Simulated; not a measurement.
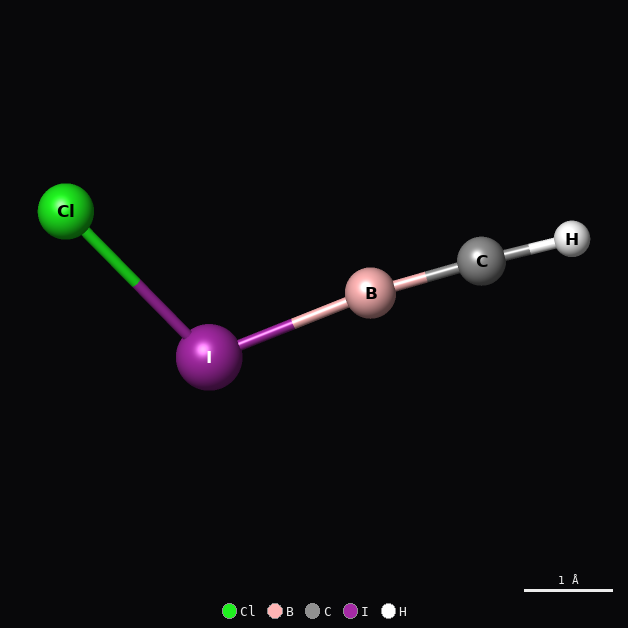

Figure made from data computed with an electronic-structure code.

A ball-and-stick model of a molecule. Every bond is drawn as one stick, whatever its order.

Description:

Formula CHBClI. The point group is Cs. All atoms lie on one plane. Coordination: 1 B linear; 1 C linear; 1 I bent.

The PBE0-D4/def2-TZVP run behind this (5 atoms in its input) took 34 s of wall time on 2 threads of Arm Neoverse V1. The host was shared, and the program was a development build.
